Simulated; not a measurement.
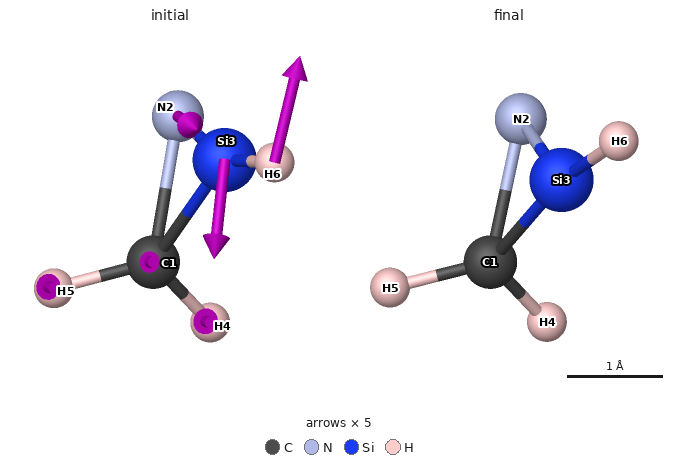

The structure of CH$_{3}$NSi before (left) and after (right) a relaxation, at one scale. The purple arrows give the displacements, 5 times their true length.

A ball-and-stick model, seen from a free direction.

The calculation used RKS PBE0-D4/def2-TZVP. (force threshold 0.005 eV/Å; at most 200 steps)

Summarise the run.

Answer. The largest move after the best rigid fit is that of H6, 0.23 Å. By element the largest moves are H 0.23 Å, Si 0.22 Å, N 0.13 Å, C 0.05 Å. Among the contacts that change: Si3–H6 1.431 → 1.476 Å, C1–Si3 1.844 → 1.809 Å, C1–N2 1.570 → 1.540 Å, N2–Si3 1.634 → 1.622 Å. Among the angles between lasting bonds that change: C1–Si3–H6 142.5° → 167.2°, N2–Si3–H6 164.3° → 139.8°. The energy falls by 4.69 kcal/mol in 8 accepted moves (9 points after the start). Largest force component: 1.8 eV/Å at the start, 0.0034 eV/Å at the end. The line search rejected the trial step at point 6 of the run, counted from 0. The run took 9 s on 2 threads of Intel Xeon 6975P-C, on a shared host.
